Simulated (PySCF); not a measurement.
# EPR calculation of CH3ClGeO

- system: CH3ClGeO, multiplicity 3, SMILES C[O][Ge][Cl]
- method: UKS B3LYP, IGLO-III on C Cl O, def2-TZVP-core on Ge, pcH-1 on H, non-relativistic, mean-field spin-orbit, GIAO (PySCF 2.14.0)

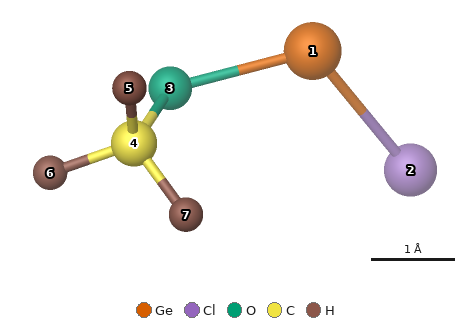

Figure 1. The structure as given in the input (ball-and-stick view, seen at a tilt; atoms are numbered from 1 in the order of the input). Sticks mark near contacts. Bond lengths as drawn: Cl–Ge 2.19 Å, C–H 1.10 Å, C–O 1.41 Å and Ge–O 1.80 Å.

### Input file
```
{"job": {"kind": "epr"}, "charge": 0, "multiplicity": 3}
Ge     1.567270     0.826257     0.620888
Cl     3.217040    -0.196453    -0.385580
O      0.000970     0.807010    -0.275703
C     -0.975586    -0.175563    -0.030208
H     -1.512738     0.003282     0.916736
H     -1.708361    -0.102699    -0.850926
H     -0.558119    -1.196488    -0.017720
```

The first line tells a small driver script what to run in PySCF; the rest is the geometry in Å.

Command:
```bash
OMP_NUM_THREADS=1 python <driver script> task.json out
```

### What the program printed
```
UKS, coarse grid
  cycle   1  E = -2652.25384989  |g| = 1.43e+00
  cycle   2  E = -2651.22773391  |g| = 1.81e+00
  cycle   3  E = -2652.12861871  |g| = 8.81e-01
  cycle   4  E = -2652.41842214  |g| = 2.22e-01
  cycle   5  E = -2652.42770594  |g| = 1.12e-01
  cycle   6  E = -2652.43226763  |g| = 2.79e-02
  cycle   7  E = -2652.43264135  |g| = 8.84e-03
  cycle   8  E = -2652.43268798  |g| = 2.31e-03
  cycle   9  E = -2652.43269116  |g| = 1.18e-03
  cycle  10  E = -2652.43269394  |g| = 5.91e-04
UKS, final grid
  cycle   1  E = -2652.43272969  |g| = 6.56e-04
  cycle   2  E = -2652.43272916  |g| = 1.34e-03
  cycle   3  E = -2652.43272996  |g| = 2.40e-04
  cycle   4  E = -2652.43272998  |g| = 6.49e-05
  cycle   5  E = -2652.43273000  |g| = 2.11e-05
  cycle   6  E = -2652.43273000  |g| = 1.61e-05
E = -2652.43273000 Eh   <S^2> = 2.0048 (exact 2.0000)
g shifts (ppm)      1          2          3
  rmc          -219       -219       -219
  gc             43         26        -12
  oz_so      -23401      -4698       7280
  total      -23577      -4891       7050
hyperfine (MHz)  atom isotope    a_iso     a_fc   dipolar eigenvalues
    0  73Ge    -252.27    -256.82    -37.52      8.39     29.14
    1  35Cl      14.51      12.66    -28.92     -8.10     37.02
    2   17O     -25.49     -25.04    -45.11     19.69     25.42
    3   13C      17.49      17.50     -1.80     -1.46      3.26
    4    1H       9.47       9.47     -2.88     -1.61      4.49
    5    1H      25.63      25.65     -2.57     -1.12      3.69
    6    1H      -1.45      -1.46     -3.27     -0.83      4.10
zero-field splitting (cm-1)  D = -5.1191  E = -1.4363  (spin-spin -0.1270, spin-orbit -5.2013)
```

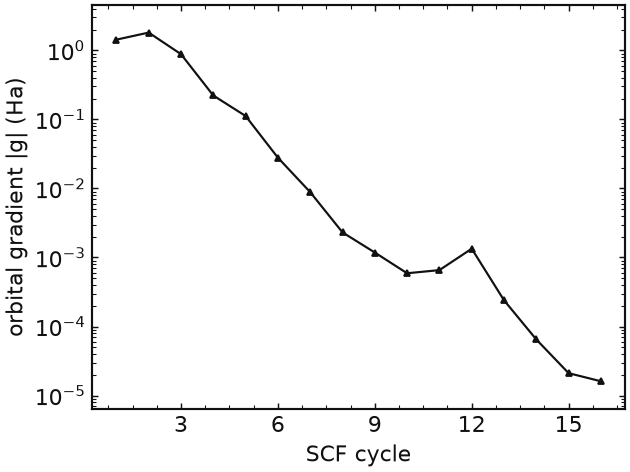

Figure 2. Convergence of the self-consistent field: orbital gradient |g| against the SCF cycle. All cycles printed in the log are drawn one after another.

### Key numbers

```tsv
quantity	value
outcome	converged
total energy	−2652.432730 hartree
⟨S²⟩	2.005
isotropic g	1.9952
hardware	1 CPU thread, shared host
wall time	89 s
peak memory	0.74 GiB
```

Hardware: one thread of Arm Neoverse V2. The machine was shared with other jobs.
